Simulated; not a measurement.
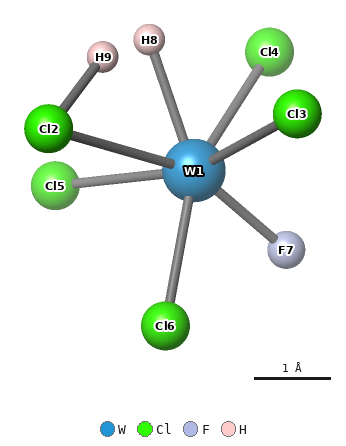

**Figure 1.** The structure as given in the input (ball-and-stick view, seen at a tilt; atoms are numbered from 1 in the order of the input). Sticks mark near contacts. Bond lengths as drawn: Cl–H 1.59 Å, Cl–W 2.29 to 2.72 Å, F–W 1.88 Å and H–W 1.83 Å.

# Run report: WH2Cl5F, molecular dynamics (part 1 of 3)

WH2Cl5F, computed with RKS PBE/def2-SVP.

It belongs to a series of runs on one base structure; here: dynamics from the highest image of the converged band. Figures and captions count atoms from 1; the log counts them from 0 in places.

## Input file
```yaml
crystal:
  periodic: [false, false, false]
  atoms:
    - { symbol: W, position_ang: [0.19553, 0.132785, -0.054751] }
    - { symbol: Cl, position_ang: [0.519756, -0.528658, 2.558437] }
    - { symbol: Cl, position_ang: [2.487698, 0.029865, -0.02202] }
    - { symbol: Cl, position_ang: [0.295526, 2.343844, -0.981536] }
    - { symbol: Cl, position_ang: [-1.961343, 0.495285, 0.639667] }
    - { symbol: Cl, position_ang: [-0.041595, -2.184013, -0.041296] }
    - { symbol: F, position_ang: [-0.113855, -0.14641, -1.88289] }
    - { symbol: H, position_ang: [0.506877, 1.511313, 1.104603] }
    - { symbol: H, position_ang: [0.552905, 0.889388, 1.848988] }
basis:
  gaussian: { orbitals: def2-SVP }
hamiltonian:
  xc: pbe
md:
  timestep: 0.5
  n_steps: 200
  ensemble: nve
  temperature: 300.0
  initial_velocities: maxwell_boltzmann
  seed: 3930
```

Launch command:
```bash
dft run input.yaml --threads 4 --pin off --max-ram 5120MiB --backend cpu --events-out ev --progress --plain --runs-dir out
```

## Log
```
Engine: dft, x86_64-unknown-linux-gnu
Functional definition: PBE
  parameter kappa = 0.804
  parameter beta = 0.06672455060314922
  exchange = pbe_x(kappa = kappa, mu = beta*pi^2/3)
  correlation = pbe_c(beta = beta)
1546 factors; their error is unknown
mean field evaluation 1: about -67139.6792 eV, gradient 4.9e1 eV
mean field evaluation 2: about -66926.9844 eV, gradient 3.1e2 eV
mean field evaluation 4: about -67141.8382 eV, gradient 3.8e1 eV
mean field evaluation 8: about -67144.9063 eV, gradient 5.2e-1 eV
mean field evaluation 16: about -67144.8093 eV, gradient 6.7e-3 eV
mean field -67144.80932295 eV, -2467.5262302319 hartree, gradient 4.6e-5 eV, S^2 0.000000; 0 other end points of the search recorded, 0 dependent functions left out
the calculation of the forces begins
reference -67144.80939380 eV, -2467.5262328356 hartree; 55, 55 occupied and 91, 91 virtual orbitals, 1546 factors
md step     0: t =     0.00 fs  T =   300.0 K  F+E_penalty+E_count = -67144.80932295 eV  E_kin = 0.271446 eV  conserved = -67144.53787695 eV  (36 SCF iters)
these checks for a lower state are left out or cut short: starts, cluster_reference, orbital_swaps, neighbouring_geometries, increment
1546 factors; their error is unknown
mean field -67144.80686807 eV, -2467.5261400167 hartree, gradient 1.7e-5 eV, S^2 0.000000; 0 other end points of the search recorded, 0 dependent functions left out
the calculation of the forces begins
reference -67144.80693890 eV, -2467.5261426197 hartree; 55, 55 occupied and 91, 91 virtual orbitals, 1546 factors
md step     1: t =     0.50 fs  T =   297.3 K  F+E_penalty+E_count = -67144.80686807 eV  E_kin = 0.268998 eV  conserved = -67144.53787054 eV  (36 SCF iters)
[... from here on the SCF iterations and repeated set-up lines of each step are left out, up to the last step ...]
md step     2: t =     1.00 fs  T =   289.8 K  F+E_penalty+E_count = -67144.80003173 eV  E_kin = 0.262192 eV  conserved = -67144.53784003 eV  (36 SCF iters)
md step     3: t =     1.50 fs  T =   278.0 K  F+E_penalty+E_count = -67144.78933443 eV  E_kin = 0.251547 eV  conserved = -67144.53778695 eV  (35 SCF iters)
md step     4: t =     2.00 fs  T =   263.0 K  F+E_penalty+E_count = -67144.77565675 eV  E_kin = 0.237942 eV  conserved = -67144.53771509 eV  (35 SCF iters)
md step     5: t =     2.50 fs  T =   246.0 K  F+E_penalty+E_count = -67144.76017429 eV  E_kin = 0.222544 eV  conserved = -67144.53763078 eV  (35 SCF iters)
md step     6: t =     3.00 fs  T =   228.5 K  F+E_penalty+E_count = -67144.74424993 eV  E_kin = 0.206706 eV  conserved = -67144.53754348 eV  (35 SCF iters)
md step     7: t =     3.50 fs  T =   212.0 K  F+E_penalty+E_count = -67144.72928324 eV  E_kin = 0.191819 eV  conserved = -67144.53746442 eV  (35 SCF iters)
md step     8: t =     4.00 fs  T =   198.0 K  F+E_penalty+E_count = -67144.71653344 eV  E_kin = 0.179128 eV  conserved = -67144.53740494 eV  (35 SCF iters)
md step     9: t =     4.50 fs  T =   187.4 K  F+E_penalty+E_count = -67144.70694424 eV  E_kin = 0.169570 eV  conserved = -67144.53737386 eV  (35 SCF iters)
md step    10: t =     5.00 fs  T =   180.8 K  F+E_penalty+E_count = -67144.70100745 eV  E_kin = 0.163632 eV  conserved = -67144.53737534 eV  (35 SCF iters)
md step    11: t =     5.50 fs  T =   178.3 K  F+E_penalty+E_count = -67144.69869746 eV  E_kin = 0.161289 eV  conserved = -67144.53740840 eV  (35 SCF iters)
md step    12: t =     6.00 fs  T =   179.1 K  F+E_penalty+E_count = -67144.69949055 eV  E_kin = 0.162024 eV  conserved = -67144.53746643 eV  (35 SCF iters)
md step    13: t =     6.50 fs  T =   182.3 K  F+E_penalty+E_count = -67144.70246603 eV  E_kin = 0.164927 eV  conserved = -67144.53753922 eV  (35 SCF iters)
md step    14: t =     7.00 fs  T =   186.6 K  F+E_penalty+E_count = -67144.70646365 eV  E_kin = 0.168848 eV  conserved = -67144.53761523 eV  (35 SCF iters)
md step    15: t =     7.50 fs  T =   190.7 K  F+E_penalty+E_count = -67144.71026321 eV  E_kin = 0.172580 eV  conserved = -67144.53768365 eV  (35 SCF iters)
md step    16: t =     8.00 fs  T =   193.4 K  F+E_penalty+E_count = -67144.71275407 eV  E_kin = 0.175018 eV  conserved = -67144.53773647 eV  (35 SCF iters)
md step    17: t =     8.50 fs  T =   193.7 K  F+E_penalty+E_count = -67144.71306772 eV  E_kin = 0.175300 eV  conserved = -67144.53776809 eV  (35 SCF iters)
md step    18: t =     9.00 fs  T =   191.1 K  F+E_penalty+E_count = -67144.71066547 eV  E_kin = 0.172889 eV  conserved = -67144.53777662 eV  (35 SCF iters)
md step    19: t =     9.50 fs  T =   185.2 K  F+E_penalty+E_count = -67144.70537527 eV  E_kin = 0.167613 eV  conserved = -67144.53776256 eV  (35 SCF iters)
md step    20: t =    10.00 fs  T =   176.5 K  F+E_penalty+E_count = -67144.69738697 eV  E_kin = 0.159659 eV  conserved = -67144.53772843 eV  (35 SCF iters)
md step    21: t =    10.50 fs  T =   165.3 K  F+E_penalty+E_count = -67144.68721312 eV  E_kin = 0.149535 eV  conserved = -67144.53767795 eV  (35 SCF iters)
md step    22: t =    11.00 fs  T =   152.5 K  F+E_penalty+E_count = -67144.67562696 eV  E_kin = 0.138009 eV  conserved = -67144.53761795 eV  (35 SCF iters)
md step    23: t =    11.50 fs  T =   139.3 K  F+E_penalty+E_count = -67144.66357520 eV  E_kin = 0.126023 eV  conserved = -67144.53755259 eV  (35 SCF iters)
md step    24: t =    12.00 fs  T =   126.7 K  F+E_penalty+E_count = -67144.65208958 eV  E_kin = 0.114601 eV  conserved = -67144.53748823 eV  (35 SCF iters)
md step    25: t =    12.50 fs  T =   115.8 K  F+E_penalty+E_count = -67144.64218554 eV  E_kin = 0.104754 eV  conserved = -67144.53743114 eV  (35 SCF iters)
md step    26: t =    13.00 fs  T =   107.6 K  F+E_penalty+E_count = -67144.63476460 eV  E_kin = 0.097378 eV  conserved = -67144.53738666 eV  (35 SCF iters)
md step    27: t =    13.50 fs  T =   103.0 K  F+E_penalty+E_count = -67144.63052784 eV  E_kin = 0.093168 eV  conserved = -67144.53735946 eV  (35 SCF iters)
md step    28: t =    14.00 fs  T =   102.3 K  F+E_penalty+E_count = -67144.62990660 eV  E_kin = 0.092554 eV  conserved = -67144.53735237 eV  (35 SCF iters)
md step    29: t =    14.50 fs  T =   105.7 K  F+E_penalty+E_count = -67144.63301890 eV  E_kin = 0.095654 eV  conserved = -67144.53736540 eV  (35 SCF iters)
md step    30: t =    15.00 fs  T =   113.0 K  F+E_penalty+E_count = -67144.63965892 eV  E_kin = 0.102261 eV  conserved = -67144.53739795 eV  (35 SCF iters)
md step    31: t =    15.50 fs  T =   123.6 K  F+E_penalty+E_count = -67144.64931296 eV  E_kin = 0.111866 eV  conserved = -67144.53744715 eV  (35 SCF iters)
md step    32: t =    16.00 fs  T =   136.7 K  F+E_penalty+E_count = -67144.66120639 eV  E_kin = 0.123698 eV  conserved = -67144.53750846 eV  (35 SCF iters)
md step    33: t =    16.50 fs  T =   151.2 K  F+E_penalty+E_count = -67144.67437537 eV  E_kin = 0.136799 eV  conserved = -67144.53757640 eV  (35 SCF iters)
md step    34: t =    17.00 fs  T =   165.9 K  F+E_penalty+E_count = -67144.68775820 eV  E_kin = 0.150114 eV  conserved = -67144.53764387 eV  (35 SCF iters)
md step    35: t =    17.50 fs  T =   179.7 K  F+E_penalty+E_count = -67144.70030475 eV  E_kin = 0.162601 eV  conserved = -67144.53770344 eV  (35 SCF iters)
md step    36: t =    18.00 fs  T =   191.6 K  F+E_penalty+E_count = -67144.71109404 eV  E_kin = 0.173346 eV  conserved = -67144.53774796 eV  (35 SCF iters)
md step    37: t =    18.50 fs  T =   200.8 K  F+E_penalty+E_count = -67144.71944755 eV  E_kin = 0.181676 eV  conserved = -67144.53777141 eV  (35 SCF iters)
md step    38: t =    19.00 fs  T =   206.9 K  F+E_penalty+E_count = -67144.72501779 eV  E_kin = 0.187248 eV  conserved = -67144.53777016 eV  (35 SCF iters)
md step    39: t =    19.50 fs  T =   210.1 K  F+E_penalty+E_count = -67144.72783078 eV  E_kin = 0.190083 eV  conserved = -67144.53774822 eV  (35 SCF iters)
md step    40: t =    20.00 fs  T =   210.6 K  F+E_penalty+E_count = -67144.72824646 eV  E_kin = 0.190536 eV  conserved = -67144.53771055 eV  (35 SCF iters)
md step    41: t =    20.50 fs  T =   209.1 K  F+E_penalty+E_count = -67144.72685916 eV  E_kin = 0.189192 eV  conserved = -67144.53766754 eV  (35 SCF iters)
md step    42: t =    21.00 fs  T =   206.4 K  F+E_penalty+E_count = -67144.72434356 eV  E_kin = 0.186714 eV  conserved = -67144.53762923 eV  (35 SCF iters)
md step    43: t =    21.50 fs  T =   203.0 K  F+E_penalty+E_count = -67144.72130485 eV  E_kin = 0.183704 eV  conserved = -67144.53760133 eV  (35 SCF iters)
md step    44: t =    22.00 fs  T =   199.6 K  F+E_penalty+E_count = -67144.71818302 eV  E_kin = 0.180597 eV  conserved = -67144.53758554 eV  (35 SCF iters)
md step    45: t =    22.50 fs  T =   196.3 K  F+E_penalty+E_count = -67144.71522742 eV  E_kin = 0.177649 eV  conserved = -67144.53757875 eV  (36 SCF iters)
md step    46: t =    23.00 fs  T =   193.4 K  F+E_penalty+E_count = -67144.71253477 eV  E_kin = 0.174957 eV  conserved = -67144.53757761 eV  (35 SCF iters)
md step    47: t =    23.50 fs  T =   190.7 K  F+E_penalty+E_count = -67144.71010632 eV  E_kin = 0.172527 eV  conserved = -67144.53757907 eV  (36 SCF iters)
md step    48: t =    24.00 fs  T =   188.2 K  F+E_penalty+E_count = -67144.70789532 eV  E_kin = 0.170313 eV  conserved = -67144.53758196 eV  (35 SCF iters)
md step    49: t =    24.50 fs  T =   185.9 K  F+E_penalty+E_count = -67144.70582821 eV  E_kin = 0.168242 eV  conserved = -67144.53758654 eV  (35 SCF iters)
md step    50: t =    25.00 fs  T =   183.7 K  F+E_penalty+E_count = -67144.70380690 eV  E_kin = 0.166214 eV  conserved = -67144.53759296 eV  (35 SCF iters)
md step    51: t =    25.50 fs  T =   181.4 K  F+E_penalty+E_count = -67144.70170938 eV  E_kin = 0.164109 eV  conserved = -67144.53760006 eV  (36 SCF iters)
md step    52: t =    26.00 fs  T =   178.8 K  F+E_penalty+E_count = -67144.69940367 eV  E_kin = 0.161797 eV  conserved = -67144.53760710 eV  (35 SCF iters)
md step    53: t =    26.50 fs  T =   175.9 K  F+E_penalty+E_count = -67144.69677016 eV  E_kin = 0.159159 eV  conserved = -67144.53761147 eV  (36 SCF iters)
md step    54: t =    27.00 fs  T =   172.5 K  F+E_penalty+E_count = -67144.69373495 eV  E_kin = 0.156123 eV  conserved = -67144.53761167 eV  (36 SCF iters)
md step    55: t =    27.50 fs  T =   168.7 K  F+E_penalty+E_count = -67144.69029364 eV  E_kin = 0.152687 eV  conserved = -67144.53760636 eV  (36 SCF iters)
md step    56: t =    28.00 fs  T =   164.6 K  F+E_penalty+E_count = -67144.68652307 eV  E_kin = 0.148927 eV  conserved = -67144.53759655 eV  (36 SCF iters)
md step    57: t =    28.50 fs  T =   160.2 K  F+E_penalty+E_count = -67144.68256876 eV  E_kin = 0.144985 eV  conserved = -67144.53758422 eV  (36 SCF iters)
md step    58: t =    29.00 fs  T =   155.9 K  F+E_penalty+E_count = -67144.67861271 eV  E_kin = 0.141040 eV  conserved = -67144.53757221 eV  (37 SCF iters)
md step    59: t =    29.50 fs  T =   151.7 K  F+E_penalty+E_count = -67144.67482527 eV  E_kin = 0.137259 eV  conserved = -67144.53756578 eV  (37 SCF iters)
md step    60: t =    30.00 fs  T =   147.8 K  F+E_penalty+E_count = -67144.67130131 eV  E_kin = 0.133733 eV  conserved = -67144.53756827 eV  (38 SCF iters)
md step    61: t =    30.50 fs  T =   144.1 K  F+E_penalty+E_count = -67144.66800150 eV  E_kin = 0.130419 eV  conserved = -67144.53758214 eV  (37 SCF iters)
md step    62: t =    31.00 fs  T =   140.5 K  F+E_penalty+E_count = -67144.66470681 eV  E_kin = 0.127097 eV  conserved = -67144.53760984 eV  (37 SCF iters)
md step    63: t =    31.50 fs  T =   136.3 K  F+E_penalty+E_count = -67144.66100122 eV  E_kin = 0.123353 eV  conserved = -67144.53764836 eV  (37 SCF iters)
md step    64: t =    32.00 fs  T =   131.1 K  F+E_penalty+E_count = -67144.65632187 eV  E_kin = 0.118632 eV  conserved = -67144.53768984 eV  (38 SCF iters)
md step    65: t =    32.50 fs  T =   124.2 K  F+E_penalty+E_count = -67144.65009487 eV  E_kin = 0.112375 eV  conserved = -67144.53771957 eV  (38 SCF iters)
md step    66: t =    33.00 fs  T =   115.2 K  F+E_penalty+E_count = -67144.64197122 eV  E_kin = 0.104254 eV  conserved = -67144.53771700 eV  (37 SCF iters)
md step    67: t =    33.50 fs  T =   104.4 K  F+E_penalty+E_count = -67144.63212755 eV  E_kin = 0.094462 eV  conserved = -67144.53766514 eV  (37 SCF iters)
md step    68: t =    34.00 fs  T =    92.8 K  F+E_penalty+E_count = -67144.62150688 eV  E_kin = 0.083945 eV  conserved = -67144.53756198 eV  (37 SCF iters)
md step    69: t =    34.50 fs  T =    82.2 K  F+E_penalty+E_count = -67144.61181594 eV  E_kin = 0.074384 eV  conserved = -67144.53743214 eV  (37 SCF iters)
md step    70: t =    35.00 fs  T =    74.9 K  F+E_penalty+E_count = -67144.60512059 eV  E_kin = 0.067796 eV  conserved = -67144.53732506 eV  (38 SCF iters)
md step    71: t =    35.50 fs  T =    72.7 K  F+E_penalty+E_count = -67144.60308789 eV  E_kin = 0.065796 eV  conserved = -67144.53729203 eV  (38 SCF iters)
md step    72: t =    36.00 fs  T =    76.1 K  F+E_penalty+E_count = -67144.60622144 eV  E_kin = 0.068868 eV  conserved = -67144.53735385 eV  (37 SCF iters)
md step    73: t =    36.50 fs  T =    84.1 K  F+E_penalty+E_count = -67144.61355748 eV  E_kin = 0.076072 eV  conserved = -67144.53748553 eV  (37 SCF iters)
md step    74: t =    37.00 fs  T =    94.4 K  F+E_penalty+E_count = -67144.62304002 eV  E_kin = 0.085408 eV  conserved = -67144.53763178 eV  (38 SCF iters)
md step    75: t =    37.50 fs  T =   104.6 K  F+E_penalty+E_count = -67144.63234685 eV  E_kin = 0.094605 eV  conserved = -67144.53774146 eV  (38 SCF iters)
md step    76: t =    38.00 fs  T =   112.6 K  F+E_penalty+E_count = -67144.63968236 eV  E_kin = 0.101893 eV  conserved = -67144.53778895 eV  (37 SCF iters)
md step    77: t =    38.50 fs  T =   117.6 K  F+E_penalty+E_count = -67144.64419156 eV  E_kin = 0.106414 eV  conserved = -67144.53777719 eV  (38 SCF iters)
md step    78: t =    39.00 fs  T =   119.6 K  F+E_penalty+E_count = -67144.64594319 eV  E_kin = 0.108217 eV  conserved = -67144.53772597 eV  (37 SCF iters)
md step    79: t =    39.50 fs  T =   119.3 K  F+E_penalty+E_count = -67144.64564707 eV  E_kin = 0.107989 eV  conserved = -67144.53765784 eV  (37 SCF iters)
md step    80: t =    40.00 fs  T =   117.9 K  F+E_penalty+E_count = -67144.64430738 eV  E_kin = 0.106716 eV  conserved = -67144.53759179 eV  (38 SCF iters)
md step    81: t =    40.50 fs  T =   116.5 K  F+E_penalty+E_count = -67144.64293216 eV  E_kin = 0.105394 eV  conserved = -67144.53753863 eV  (36 SCF iters)
md step    82: t =    41.00 fs  T =   115.9 K  F+E_penalty+E_count = -67144.64234911 eV  E_kin = 0.104846 eV  conserved = -67144.53750355 eV  (36 SCF iters)
md step    83: t =    41.50 fs  T =   116.7 K  F+E_penalty+E_count = -67144.64311273 eV  E_kin = 0.105625 eV  conserved = -67144.53748766 eV  (36 SCF iters)
md step    84: t =    42.00 fs  T =   119.3 K  F+E_penalty+E_count = -67144.64547760 eV  E_kin = 0.107988 eV  conserved = -67144.53748977 eV  (37 SCF iters)
md step    85: t =    42.50 fs  T =   123.7 K  F+E_penalty+E_count = -67144.64941158 eV  E_kin = 0.111904 eV  conserved = -67144.53750715 eV  (36 SCF iters)
md step    86: t =    43.00 fs  T =   129.4 K  F+E_penalty+E_count = -67144.65463316 eV  E_kin = 0.117096 eV  conserved = -67144.53753720 eV  (37 SCF iters)
md step    87: t =    43.50 fs  T =   136.0 K  F+E_penalty+E_count = -67144.66066018 eV  E_kin = 0.123084 eV  conserved = -67144.53757571 eV  (37 SCF iters)
md step    88: t =    44.00 fs  T =   142.9 K  F+E_penalty+E_count = -67144.66687434 eV  E_kin = 0.129256 eV  conserved = -67144.53761854 eV  (37 SCF iters)
md step    89: t =    44.50 fs  T =   149.1 K  F+E_penalty+E_count = -67144.67259745 eV  E_kin = 0.134938 eV  conserved = -67144.53765956 eV  (37 SCF iters)
md step    90: t =    45.00 fs  T =   154.2 K  F+E_penalty+E_count = -67144.67718933 eV  E_kin = 0.139498 eV  conserved = -67144.53769141 eV  (36 SCF iters)
```

Run time: the PBE/def2-SVP dynamics run behind this (9 atoms in its input) needed 7.8 min on 4 threads of Intel Xeon Platinum 8259CL (Skylake/Cascade Lake), with a peak memory of 0.27 GiB. The host was shared, so the time is rough. The program was a development build.
